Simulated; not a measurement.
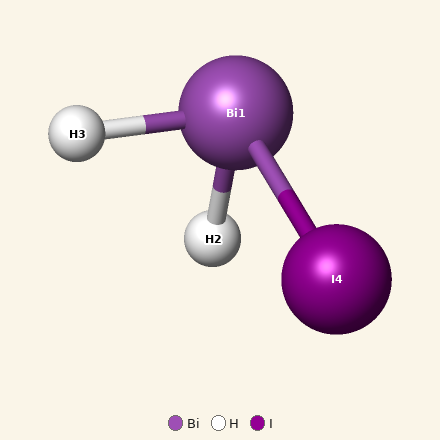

The system is BiH₂I with the probe HF; the picture shows it without the atoms that are moved over the map. The probe is moved over a plane parallel to the molecule's main plane, 2.64 Å above it. Coordinates scanned: (1) x of the probe's F atom; (2) y of the probe's F atom. Nothing is relaxed (molecule and probe rigid, the probe upright with F nearest the plane). Grid: 15 × 13 points; 105 points were computed and 90 follow by symmetry. Energies are in kcal/mol, from the lowest grid point. Theory: RHF-MP2, frozen core/def2-SVPD.

Range: x of the probe's F atom from −3.43 to 3.43 Å; y of the probe's F atom from −2.94 to 2.94 Å.

What landscape does the calculation give?

Answer. The lowest grid point is at x of the probe's F atom = −2.45 Å, y of the probe's F atom = 0.00 Å. It is the only kind of minimum in the scanned range. The highest grid point, x of the probe's F atom = 2.45 Å, y of the probe's F atom = 0.00 Å, lies 15.6 kcal/mol above the lowest. Fitted over the points near the minimum, the curvatures are about 0.007 and 0.035 eV/Å² along the soft and the stiff direction.

```
y of the probe's F atom ↓, x of the probe's F atom →  −3.43  −2.94  −2.45  −1.96  −1.47  −0.98  −0.49  0.00  0.49  0.98  1.47  1.96  2.45  2.94  3.43
                                                2.94    0.6    0.5    0.4    0.3    0.2    0.2    0.3   0.4   0.6   0.8   1.0   1.1   1.2   1.1   1.1
                                                2.45    0.5    0.4    0.2    0.2    0.1    0.1    0.2   0.3   0.5   0.8   1.1   1.4   1.4   1.3   1.1
                                                1.96    0.4    0.3    0.1    0.1    0.1    0.2    0.3   0.4   0.6   1.2   1.9   2.4   2.4   2.0   1.4
                                                1.47    0.3    0.2    0.1    0.1    0.3    0.5    0.5   0.6   1.1   2.1   3.6   4.8   4.8   3.7   2.3
                                                0.98    0.3    0.1    0.0    0.1    0.4    0.6    0.6   0.8   1.7   3.8   6.7   9.0   9.0   6.7   3.7
                                                0.49    0.2    0.1    0.0    0.1    0.4    0.5    0.6   1.0   2.4   5.5   9.9  13.5  13.5   9.9   5.3
                                                0.00    0.2    0.1    0.0    0.1    0.3    0.5    0.6   1.0   2.6   6.2  11.4  15.6  15.6  11.4   6.0
                                               −0.49    0.2    0.1    0.0    0.1    0.4    0.5    0.6   1.0   2.4   5.5   9.9  13.5  13.5   9.9   5.3
                                               −0.98    0.3    0.1    0.0    0.1    0.4    0.6    0.6   0.8   1.7   3.8   6.7   9.0   9.0   6.7   3.7
                                               −1.47    0.3    0.2    0.1    0.1    0.3    0.5    0.5   0.6   1.1   2.1   3.6   4.8   4.8   3.7   2.3
                                               −1.96    0.4    0.3    0.1    0.1    0.1    0.2    0.3   0.4   0.6   1.2   1.9   2.4   2.4   2.0   1.4
                                               −2.45    0.5    0.4    0.2    0.2    0.1    0.1    0.2   0.3   0.5   0.8   1.1   1.4   1.4   1.3   1.1
                                               −2.94    0.6    0.5    0.4    0.3    0.2    0.2    0.3   0.4   0.6   0.8   1.0   1.1   1.2   1.1   1.1
```

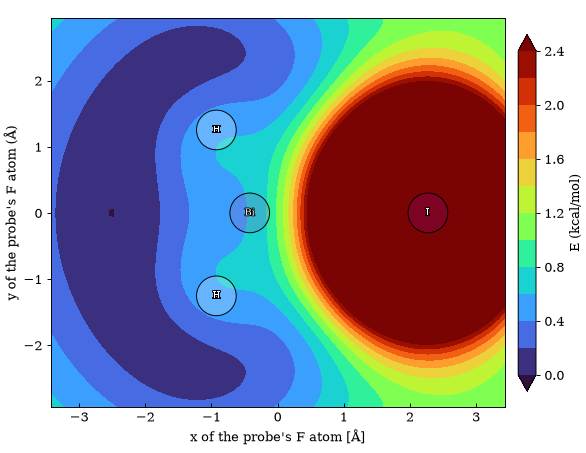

In the figure: filled contours, labelled circles for the molecule's atoms, projected on the plane, one colour for all values above the top of the scale. Between grid points the surface is interpolated.

The whole map (105 points run) took 28 min on 1 thread of Arm Neoverse N1, with other jobs on the host.
